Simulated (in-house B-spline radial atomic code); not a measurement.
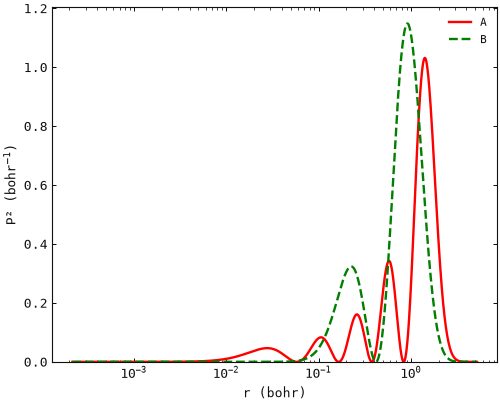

Np⁹⁺ (Z = 93, 84 electrons); electrons: [Xe] 4f13 5d10 5f1 6s2 6p4 (high spin). The calculation used an in-house B-spline radial code at this level: scalar-relativistic (spin-free one-electron X2C) BLYP, spin-polarised, spherical fractional occupations, Fermi nucleus, basis-set limit. Radial functions and radii carry no picture-change correction.

The plot shows the radial probability densities P² of 6p up and 5f up.

Which curve belongs to which orbital?

A is 6p up; B is 5f up. 5f up: outer maximum at 0.919 bohr, ⟨r⟩ = 1.06 bohr, 1 node, eigenvalue −128.2 eV; 6p up: outer maximum at 1.42 bohr, ⟨r⟩ = 1.49 bohr, 4 nodes, eigenvalue −134.8 eV.

The calculation behind this took 0.3 s on one thread (processor not recorded).
